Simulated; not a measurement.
**Gaps and decay in BeTe/ZnS stacks**

Aim: gap, minibands and decay constants of BeTe/ZnS superlattices of several periods. The crystals are BeTe zinc blende(001) and ZnS zinc blende(001), on a common net of side 4.002 Å (+0.0 % and +3.9 % against typed lattice constants near PBE's). Layer spacings come from each crystal relaxed along the normal on that net, and the joins take bond lengths estimated from both crystals. The stacks are then relaxed. The first steps treat the bulk crystals alone.

Main program and level: unnamed code; PBE DFT, plane waves, PAW files, in the first sound run; inputs show where later runs differ.

### Step 1. The starting structure

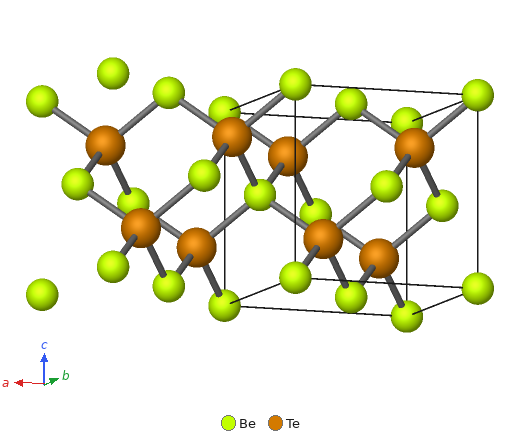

The starting structure, seen from a free direction (beryllium green, tellurium orange). 2×1×1 cells are drawn. This picture shows the conventional cell, with its axes. Bonds to atoms that aren't drawn are left out. Some periodic images of atoms are drawn too.

### Step 2. Relaxing along the normal, strain -0.0001, crystal BeTe zinc blende(001)

The crystal is held to the common net and relaxed along the normal.

Input file input.yaml:

```yaml
crystal:
  lattice:
    - [4.002, 0.0, 0.0]
    - [0.0, 4.002, 0.0]
    - [0.0, 0.0, 5.6602221264]
  atoms:
    - { symbol: Be, position: [0.0, 0.0, 0.0] }
    - { symbol: Te, position: [0.5, 0.0, 0.25] }
    - { symbol: Be, position: [0.5, 0.5, 0.5] }
    - { symbol: Te, position: [0.0, 0.5, 0.75] }
kpoints:
  mp_grid: { grid: [6, 6, 4] }
scf:
  occupations: { method: fixed }
  max_iter: 120
hamiltonian:
  xc: pbe
output: {}
relax:
  f_tol: 0.01
  max_steps: 40
  cell: { fix: [a, b, angles] }
```

Launch:

```sh
dft run input.yaml --threads 4 --pin off --max-ram 10240MiB --backend cpu --events-out ev --progress --plain --runs-dir out
```

Numbers of over 12 decimals in the logs are rounded to 6 here.

Log:

```text
Engine: dft, aarch64-unknown-linux-gnu
Pseudopotentials: kind: paw
Pseudopotential: Be, paw, valence charge 2, recommended cutoff 420 eV (normal), Be.paw
Pseudopotential: Te, paw, valence charge 16, recommended cutoff 420 eV (normal), Te.paw
Functional definition: PBE
  parameter kappa = 0.804
  parameter beta = 0.066725
  exchange = pbe_x(kappa = kappa, mu = beta*pi^2/3)
  correlation = pbe_c(beta = beta)
Crystal: 4 atoms, lattice volume = 90.654 Å³
Basis set: ecut = 420 eV, 1787 PW (Γ), exchange–correlation on 54×54×80 points (8 copies of the dense FFT grid, shifted against one another)
Bands: 22, of which v1, the nominal top of the filled ones, is band 18 counted from 1 (17 counted from 0)
Symmetry: 16 space group operations
Space group: I-4m2 (ITA 119), of the structure as read, at distance tolerance 4.5e-5 Å
k-points: 30 of 144 (time reversal used)
Non-local potential: Be, projectors of the file, l = 0: 2, l = 1: 2, l = 2: 1
Non-local potential: Te, projectors of the file, l = 0: 2, l = 1: 2, l = 2: 2, l = 3: 2
PAW form: soft (Blöchl's): semilocal exchange-correlation on the pseudo side does not see the compensation charge
PAW one-centre angular grid: Be, 110 points (default); XC on 64 Gauss nodes
PAW one-centre angular grid: Te, 590 points (default); XC on 64 Gauss nodes
Initial density: superposition of atomic densities (neutral atoms: chi_scale 0, normalization atom), corrected by the library's trained network
Initial wavefunctions: pseudopotential atomic-orbital guess
Functional: x = pbe(κ = 0.804, μ = 0.219515), c = pbe(β = 0.066725)
SCF iter   1: F=—  HF=-14146.887023 eV  |F-HF|=—  |Δ(HF+E_count)|=         —  Δρ=5.52e-4  dr2=3.70e-4  ethr=1.77e-3  ⟨swp⟩=5.6  Hψ=2893  notcnv=0  defer=52
preconditioner: auto → Resta (q_TF=auto, 2.339 Å⁻¹)  ε∞=4.1  [insulator: Δε(μ)=2.025 eV  Ē_g=8.916 eV  n_scr=20 (ndim 8)  ℏωp=15.6 eV  f_vac=0.010  ε∞_Penn≈4.1]
SCF iter   2: F=—  HF=-14146.886411 eV  |F-HF|=—  |Δ(HF+E_count)|=   6.11e-4  Δρ=2.77e-4  dr2=5.90e-5  ethr=1.03e-6  ⟨swp⟩=2.8  Hψ=1605  notcnv=0  defer=60
SCF iter   3: F=—  HF=-14146.886395 eV  |F-HF|=—  |Δ(HF+E_count)|=   1.61e-5  Δρ=1.79e-4  dr2=2.04e-5  ethr=1.64e-7  ⟨swp⟩=2.9  Hψ=1210  notcnv=0  defer=55
SCF iter   4: F=—  HF=-14146.886435 eV  |F-HF|=—  |Δ(HF+E_count)|=   3.94e-5  Δρ=4.44e-5  dr2=3.38e-6  ethr=5.66e-8  ⟨swp⟩=2.0  Hψ=1200  notcnv=0  defer=60
SCF iter   5: F=—  HF=-14146.886434 eV  |F-HF|=—  |Δ(HF+E_count)|=   1.89e-7  Δρ=2.39e-5  dr2=9.60e-7  ethr=9.38e-9  ⟨swp⟩=2.3  Hψ=848  notcnv=0  defer=60
SCF iter   6: F=-14146.886434 eV  HF=-14146.886434 eV  |F-HF|=5.91e-8  |Δ(HF+E_count)|=   1.91e-7  Δρ=7.06e-6  dr2=8.00e-8  ethr=2.78e-10  ⟨swp⟩=3.4  Hψ=2760  notcnv=0
SCF 1 converged in 6 iterations: F = -14146.886434 eV  dr2 = 8.00e-8
  greatest PAW one-centre occupation: 0.998 electrons in one spin orbital (limit 2), on the Te atom at site 3 (counted from 0), in its partial waves of l = 2
relax step   1: F+E_penalty+E_count = -14146.88643423 eV  Δ(F+E_penalty+E_count) = +0.000e0 eV  max|allowed force component| = 3.188e-17 eV/Å  Δτ_max = 0.0000 Å  P = +0.133 GPa  Ω = 90.654 Å³  fix = [a, b, alpha, beta, gamma]  reactions: a +0.160, b +0.160 GPa  (6 SCF iters, dr2 threshold 1.00e-7 eV, accepted)
Crystal: 4 atoms, lattice volume = 90.761 Å³
Initial density: handed on by an earlier stage of this run
Initial wavefunctions: those handed on with the density
iter 1 solved again at ethr=3.88e-8 eV; its pass at ethr=3.10e-3 eV (dr2=1.40e-5 eV) is discarded
SCF iter   1: F=—  HF=-14146.886467 eV  |F-HF|=—  |Δ(HF+E_count)|=         —  Δρ=9.04e-5  dr2=1.36e-5  ethr=3.88e-8  ⟨swp⟩=2.0  Hψ=3065  notcnv=0  defer=49
preconditioner: auto → Resta (q_TF=auto, 2.339 Å⁻¹)  ε∞=4.1  [insulator: Δε(μ)=2.021 eV  Ē_g=8.911 eV  n_scr=20 (ndim 8)  ℏωp=15.6 eV  f_vac=0.012  ε∞_Penn≈4.1]
SCF iter   2: F=—  HF=-14146.886433 eV  |F-HF|=—  |Δ(HF+E_count)|=   3.40e-5  Δρ=4.47e-5  dr2=3.33e-6  ethr=3.79e-8  ⟨swp⟩=2.0  Hψ=781  notcnv=0  defer=49
SCF iter   3: F=—  HF=-14146.886432 eV  |F-HF|=—  |Δ(HF+E_count)|=   6.98e-7  Δρ=1.02e-5  dr2=1.61e-7  ethr=9.24e-9  ⟨swp⟩=2.0  Hψ=827  notcnv=0  defer=50
SCF iter   4: F=-14146.886432 eV  HF=-14146.886432 eV  |F-HF|=7.93e-9  |Δ(HF+E_count)|=   3.71e-8  Δρ=3.18e-6  dr2=1.51e-8  ethr=4.27e-11  ⟨swp⟩=3.2  Hψ=2767  notcnv=0
SCF 2 converged in 4 iterations: F = -14146.886432 eV  dr2 = 1.51e-8
relax step   2: F+E_penalty+E_count = -14146.88643203 eV  Δ(F+E_penalty+E_count) = +2.200e-6 eV  max|allowed force component| = 4.380e-17 eV/Å  Δτ_max = 0.0000 Å  P = +0.065 GPa  Ω = 90.761 Å³  energy of the carried Pulay correction = -1.602e-5 eV  fix = [a, b, alpha, beta, gamma]  reactions: a +0.116, b +0.116 GPa  (4 SCF iters, dr2 threshold 1.54e-8 eV, accepted)
Initial wavefunctions: pseudopotential atomic-orbital guess (no wavefunctions were taken with the density)
iter 1 solved again at ethr=5.98e-7 eV; its pass at ethr=3.10e-3 eV (dr2=2.15e-4 eV) is discarded
SCF iter   1: F=—  HF=-14146.886482 eV  |F-HF|=—  |Δ(HF+E_count)|=         —  Δρ=3.45e-6  dr2=1.48e-8  ethr=5.98e-7  ⟨swp⟩=2.8  Hψ=4505  notcnv=0  defer=58
eigensolver tolerance schedule: the retry pair's looser diagonalisation over-reported the residual by 14569.73 of it (diagonalisation noise at an unbounded share of the residual, at the tolerance the schedule requests for it); recorded, not acted on — ethr = c·dr2/N_el stays at c = 1.0e-1
preconditioner: auto → Resta (q_TF=auto, 2.339 Å⁻¹)  ε∞=4.1  [insulator: Δε(μ)=2.021 eV  Ē_g=8.910 eV  n_scr=20 (ndim 8)  ℏωp=15.6 eV  f_vac=0.012  ε∞_Penn≈4.1]
SCF iter   2: F=—  HF=-14146.886447 eV  |F-HF|=—  |Δ(HF+E_count)|=   3.46e-5  Δρ=2.19e-6  dr2=6.06e-9  ethr=4.10e-11  ⟨swp⟩=3.2  Hψ=1442  notcnv=0  defer=52
SCF iter   3: F=—  HF=-14146.886447 eV  |F-HF|=—  |Δ(HF+E_count)|=   6.61e-9  Δρ=8.78e-7  dr2=1.19e-9  ethr=1.68e-11  ⟨swp⟩=2.0  Hψ=858  notcnv=0  defer=52
SCF iter   4: F=-14146.886447 eV  HF=-14146.886447 eV  |F-HF|=3.64e-11  |Δ(HF+E_count)|=   1.94e-9  Δρ=1.40e-7  dr2=1.52e-11  ethr=1.00e-12  ⟨swp⟩=3.9  Hψ=2818  notcnv=0
SCF 3 converged in 4 iterations: F = -14146.886447 eV  dr2 = 1.52e-11
relax step   3: F+E_penalty+E_count = -14146.88644717 eV  Δ(F+E_penalty+E_count) = -1.513e-5 eV  max|allowed force component| = 2.342e-17 eV/Å  Δτ_max = 0.0000 Å  P = +0.065 GPa  Ω = 90.761 Å³  fix = [a, b, alpha, beta, gamma]  reactions: a +0.116, b +0.116 GPa  stress off target by 3.63e-2 GPa on what of the cell is left free  SCF on the basis re-selected at this cell (its energy is not comparable with the rows above)  (4 SCF iters)
basis re-selected at this cell: Δ(F+E_penalty+E_count) = -1.513e-5 eV, ΔP = +0.000 GPa vs the last step (what re-selecting the basis moved, of the pressure what is left beyond the Pulay correction that the steps carried, after the strain that the cell walked since its last selection, with what the two solves' SCF thresholds leave and, on support functions, any second-order correction that the steps lacked; it is no m [...]
SCF converged after 4 iterations
Free energy (F): -14146.886447 eV
Harris-Foulkes:  -14146.886447 eV  (|F-HF|=3.64e-11)
Internal energy: -14146.886447 eV  (E = F + TS)
E sigma→0 (E₀):  -14146.886447 eV
Fermi energy:    7.199403 eV
--- Per-component energies (eV) ---
  E_band       = -542.060888
  E_kinetic    = 398.872449
  E_local      = -2765.713702  (includes V_loc(G=0)·N_el)
  E_nonlocal   = -610.313424
  E_hartree    = 1724.332037
  E_xc         = -286.402614
  E_vxc        = -247.838229  (∫ρ·V_xc dr)
  E_paw        = -9445.512183  (= ΣΔE_a)
  E_vpaw       = -765.731709  (= ΣTr[D̂ρ^β])
  E_aug_tail   = -0.000372  (compensation charges beyond the density's cutoff)
  E_ewald      = -3162.148638
  E_smearing   = -0.000000  (= −TS)
  E_closure    = -0.000000  (closes the sum)
  Σ components = -14146.886447   (vs F -14146.886447, Δ=0.00e0)
--- Forces (eV/Å), atoms counted from 1 ---
  atom   1  Be     0.00000000     0.00000000    -0.00000000
  atom   2  Te     0.00000000     0.00000000    -0.00000000
  atom   3  Be     0.00000000     0.00000000    -0.00000000
  atom   4  Te     0.00000000     0.00000000    -0.00000000
  max |Σ_I F_I| component: 1.28e-16 eV/Å
--- Stress (GPa, compression-positive) ---
        0.115918       0.000000      -0.000000
        0.000000       0.115918       0.000000
       -0.000000       0.000000      -0.036269
  P = ⅓ Tr σ = 0.0652 GPa (0.652 kbar)
--- Relaxed structure (2 steps of the walk, 2 accepted, 1 SCFs on fresh bases) ---
  F+E_penalty+E_count = -14146.88644717 eV   max|allowed force component| = 2.342e-17 eV/Å   (the final SCF, on the basis selected at the relaxed cell)
  cell:  # Å, volume = 90.7609 Å³
    - [4.002, 0.0, 0]
    - [0.0, 4.002, 0.0]
    - [0, 0.0, 5.666887]
  atoms:
    - { symbol: Be, position: [0, 0, 0.0] }
    - { symbol: Te, position: [0.5, 0, 0.250000] }
    - { symbol: Be, position: [0.5, 0.5, 0.500000] }
    - { symbol: Te, position: [0, 0.5, 0.750000] }
```

Wall time 3.9 s (4 threads of Arm Neoverse V1, shared host); peak memory 0.36 GiB.

Step by step:

```
step  energy less that of the first step (eV)  largest force component (eV/Å)  pressure (GPa)  volume (Å³)
   1                                   0.0000                          0.0000            0.13        90.65
   2                                   0.0000                          0.0000            0.07        90.76
  3*                                   0.0000                          0.0000            0.07        90.76
```

Relaxation steps marked * repeat the geometry before them on a plane-wave basis chosen anew for their cell, so energy and pressure can jump there.

The run keeps the 16 symmetry operations that it works with, so distortions that break them were not tested.

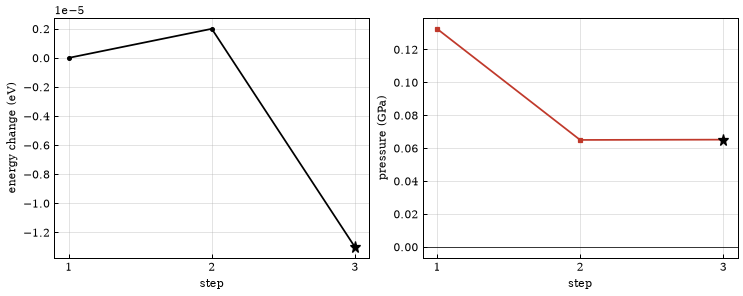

Energy and pressure along the relaxation. Stars mark steps on a basis chosen anew.

| cell as run | before | after | change |
| --- | --- | --- | --- |
| a (Å) | 4.002 | 4.002 | +0.0 % |
| b (Å) | 4.002 | 4.002 | +0.0 % |
| c (Å) | 5.660 | 5.667 | +0.1 % |
| volume (Å³/atom) | 22.66 | 22.69 | +0.1 % |

Final coordinates:

```cif
data_structure
_symmetry_space_group_name_H-M 'P 1'
_symmetry_Int_Tables_number 1
_cell_length_a 4.0020
_cell_length_b 4.0020
_cell_length_c 5.6669
_cell_angle_alpha 90.000
_cell_angle_beta 90.000
_cell_angle_gamma 90.000
_cell_volume 90.76
loop_
_atom_site_label
_atom_site_type_symbol
_atom_site_fract_x
_atom_site_fract_y
_atom_site_fract_z
_atom_site_occupancy
Be1 Be 0.00000 0.00000 0.00000 1
Te2 Te 0.50000 0.00000 0.25000 1
Be3 Be 0.50000 0.50000 0.50000 1
Te4 Te 0.00000 0.50000 0.75000 1
```

This step gave:

```yaml
free_energy: -14146.8864 eV
fermi_energy: 7.199 eV
pressure: 0.06519 GPa
```

The cell grew by 0.1 % in volume.

### Step 3. Band edges, strain -0.0001, crystal BeTe zinc blende(001)

The band edges of this cell are searched, off the mesh as well.

Edit input.yaml of step 2 so:

```diff
@@ -4,3 +4,3 @@
     - [0.0, 4.002, 0.0]
-    - [0.0, 0.0, 5.6602221264]
+    - [0.0, 0.0, 5.6668865516]
   atoms:
@@ -12,2 +12,3 @@
   mp_grid: { grid: [6, 6, 4] }
+  band_path: { path: [VBM, CBM], npoints: 24 }
 scf:
@@ -17,6 +18,7 @@
   xc: pbe
-output: {}
-relax:
-  f_tol: 0.01
-  max_steps: 40
-  cell: { fix: [a, b, angles] }
+output:
+  eigenvalues: true
+checkpoint:
+  write: BeTe.run
+  compress: false
+  write_wavefunctions: false
```

Log:

```text
[...]
Crystal: 4 atoms, lattice volume = 90.761 Å³
Basis set: ecut = 420 eV, 1787 PW (Γ)
Bands: 22, of which v1, the nominal top of the filled ones, is band 18 counted from 1 (17 counted from 0)
Symmetry: 16 space group operations
[...]
k-points: 30 of 144 (time reversal used)
[...]
SCF iter   1: F=—  HF=-14146.887101 eV  |F-HF|=—  |Δ(HF+E_count)|=         —  Δρ=5.55e-4  dr2=3.77e-4  ethr=1.77e-3  ⟨swp⟩=5.6  Hψ=2893  notcnv=0  defer=51
[...]
SCF iter   6: F=-14146.886545 eV  HF=-14146.886545 eV  |F-HF|=5.06e-8  |Δ(HF+E_count)|=   1.96e-7  Δρ=6.69e-6  dr2=7.19e-8  ethr=2.78e-10  ⟨swp⟩=5.7  Hψ=2842  notcnv=0
SCF 1 converged in 6 iterations: F = -14146.886545 eV  dr2 = 7.19e-8
[...]
NSCF: frozen V_eff on 40 k-points
[...]
SCF converged after 6 iterations
Free energy (F): -14146.886545 eV
[...]
Internal energy: -14146.886545 eV  (E = F + TS)
E sigma→0 (E₀):  -14146.886545 eV
Fermi energy:    7.199406 eV
[...]
--- Band table (eV; the first three rows and the last of 30) ---
  k-point 0: bands = [... 14 lower, 4.6231, 7.1927, 7.1994, 7.1994, 9.2287, 9.9072, 10.8369, 10.8369]
  k-point 1: bands = [... 14 lower, 4.8674, 6.1025, 6.5623, 6.5623, 9.3864, 10.3737, 10.4629, 11.7718]
  k-point 2: bands = [... 14 lower, 5.5668, 5.5668, 5.5668, 5.5668, 9.8434, 9.8434, 11.6026, 11.6026]
  k-point 29: bands = [... 14 lower, 3.5946, 3.5946, 4.0749, 4.0749, 12.4851, 12.4851, 12.7261, 12.7261]
```

Wall time 7.9 s (4 threads); peak memory 0.34 GiB; 30 s of CPU time.

The column dr2 measures how far the density is from self-consistency, as an energy; F and HF (Harris–Foulkes) agree once it is small.

Numbers from this step:

- free energy: -14146.8865 eV
- gap on the k-mesh: 2.021 eV
- gap on path: 2.021 eV, by band count; negative where bands overlap
- edge places on path: 0, 1.110 1/A along the path

The electronic bands at the labelled points (eV, zero at the Fermi level (highest filled level under fixed occupations); v1 is the highest filled band, c1 the lowest empty one):

```
point     v4     v3     v2     v1    c1    c2    c3    c4
  VBM  -2.58  -0.01   0.00   0.00  2.03  2.71  3.64  3.64
  CBM  -2.59  -2.59  -2.58  -2.58  2.02  2.02  2.70  2.70
```

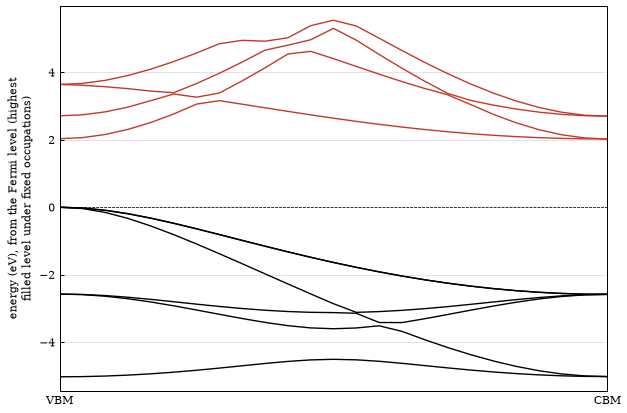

Electronic bands along the path; lines of filled and empty bands in two colours.

The searched edges give 2.02 eV, as on the mesh.

(Part 1 of 5 ends here.)

[Logs are printed without paths, hosts, clocks, repeated set-up lines and the standing remarks that a program may print on its own settings, such as how far it seeks lower states.]

[Hosts, paths, dates, database ids (printed as entryN), source tags and the programs' standing remarks are cut or masked in the printed files.]
